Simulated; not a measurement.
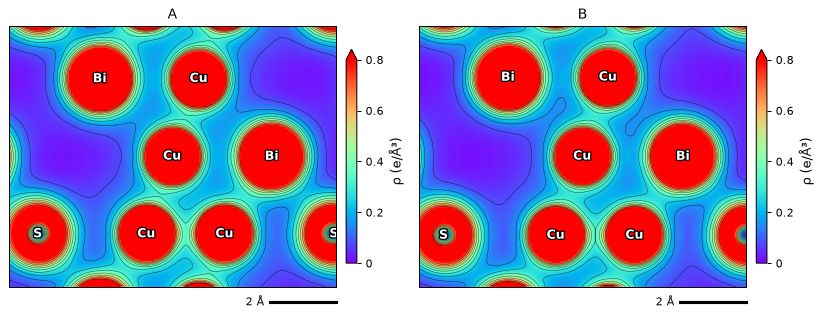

Cu$_{4}$Bi$_{2}$S. The valence charge density (pseudo) of two cells that differ in size and shape, on the (110) plane of each (indices in the axes of the calculation cell), at one length scale and on one colour scale; one has 18.0 and the other 19.2 Å³ an atom.

Space group P-3m1; a generated structure, not necessarily the stable one; computed without spin polarisation.

The calculation used DFT PBE, scalar-relativistic, plane waves, PAW.

In a PAW calculation such maps are meaningful between the atoms, not at the nuclei.

Which is the denser cell? Describe the effect of the change.

Panel A is the smaller cell, by 6 % in volume. From the larger cell to the smaller, the shortest Cu–Bi contact goes from 2.78 to 2.73 Å, and the density at its midpoint from 0.28 to 0.31 e/Å³; Cu–Cu goes from 2.37 to 2.35 Å; the pressure goes from 0.0 to 6 GPa.

Wall times with 7 atoms in the input: PBE single point, 3 min; PBE fixed-volume relaxation, 4.5 min. They ran on one thread of Arm Neoverse V1. The times give a sense of scale, and aren't a controlled comparison. The hosts were shared with other jobs. The program was a development build.
